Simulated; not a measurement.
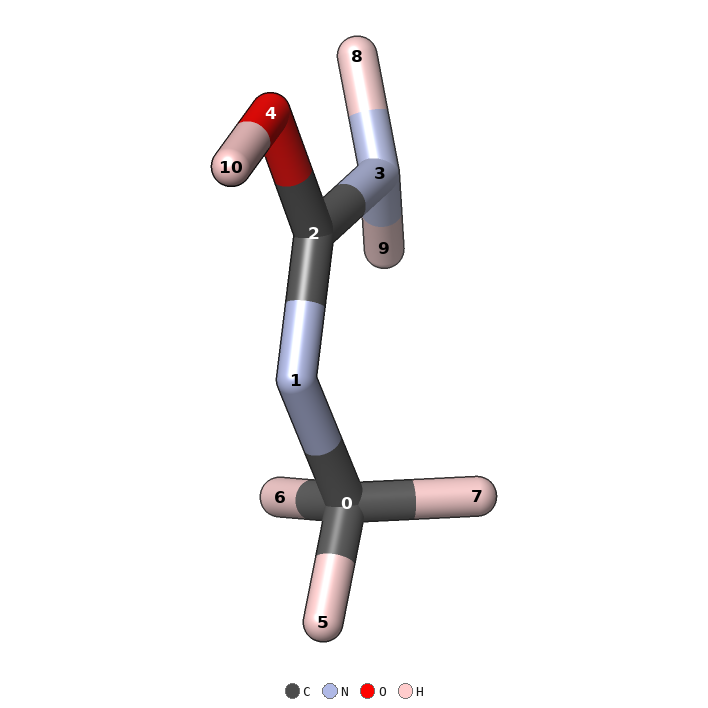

The structure as it stands in the input. Atoms are numbered from 0, in the order of the input.

Input file:

```yaml
crystal:
  periodic: [false, false, false]
  atoms:
    - {symbol: C, position_ang: [-1.359782, -0.100620, 0.715237]}
    - {symbol: N, position_ang: [-0.357816, -0.911497, 0.076266]}
    - {symbol: C, position_ang: [0.642867, -0.321158, -0.427038]}
    - {symbol: N, position_ang: [0.902023, 1.017644, -0.478141]}
    - {symbol: O, position_ang: [1.606703, -1.028315, -1.048938]}
    - {symbol: H, position_ang: [-2.150779, -0.741493, 1.105799]}
    - {symbol: H, position_ang: [-0.963680, 0.472558, 1.568654]}
    - {symbol: H, position_ang: [-1.827881, 0.614486, 0.023672]}
    - {symbol: H, position_ang: [1.845505, 1.287908, -0.695146]}
    - {symbol: H, position_ang: [0.415051, 1.600333, 0.179099]}
    - {symbol: H, position_ang: [1.313191, -1.946746, -0.998962]}
basis:
  gaussian: {orbitals: def2-SVP}
hamiltonian: {xc: {name: r2SCAN}}
md: {timestep: 1 fs, n_steps: 20, ensemble: nve, temperature: 500, initial_velocities: maxwell_boltzmann, seed: 702}
```

Command:

```sh
dft run in.yaml --threads 4 --pin off --events-out ev --progress --plain --max-ram 10444MiB
```

Output (its end):

```
mean field -7189.04012634 eV, -264.1923517365 hartree, gradient 7.0e-6 eV, S^2 0.000000; 1 other end points of the search recorded, 0 dependent functions left out
the calculation of the forces begins
reference -7189.04013504 eV, -264.1923520564 hartree; 20, 20 occupied and 80, 80 virtual orbitals, 1151 factors
md step    20: t =    20.00 fs  T =   142.2 K  F+E_penalty+E_count = -7189.04012634 eV  E_kin = 0.165402 eV  conserved = -7188.87472459 eV  (52 SCF iters)
Total energy: -7189.04013504 eV, -264.1923520564 hartree
Atom 0 at    -1.324254    -0.107083     0.748854 Å, force     1.331125    -0.838201     0.209607 eV/Å
Atom 1 at    -0.339977    -0.928474     0.006637 Å, force    -2.699513     0.281727     1.393646 eV/Å
Atom 2 at     0.665525    -0.301090    -0.427276 Å, force     0.042588    -0.159674    -0.532177 eV/Å
Atom 3 at     0.873446     1.052814    -0.487491 Å, force     0.803157     0.057494     0.045848 eV/Å
Atom 4 at     1.588755    -1.073023    -1.008008 Å, force     0.597244    -0.971448    -0.793050 eV/Å
Atom 5 at    -2.247786    -0.639543     1.038917 Å, force     0.327935    -0.084645    -0.199657 eV/Å
Atom 6 at    -0.830124     0.304696     1.650610 Å, force    -0.219749    -0.215084     0.296534 eV/Å
Atom 7 at    -1.577027     0.781728     0.202620 Å, force    -0.810780     0.825930    -0.764701 eV/Å
Atom 8 at     1.805060     1.434608    -0.318633 Å, force    -0.292396    -0.186519    -0.298033 eV/Å
Atom 9 at     0.096947     1.668680    -0.287382 Å, force     0.083947    -0.119813     0.290062 eV/Å
Atom 10 at     1.125090    -1.968437    -1.052894 Å, force     0.836443     1.410232     0.351920 eV/Å
Dipole moment:     0.032963     0.471226     0.124934 e Å
```

The run converged.

Run time: the calculation behind this (11 atoms in its input) needed 25 s on 4 threads of Intel Xeon Platinum 8375C. The host was shared with other jobs. The program was a development build.
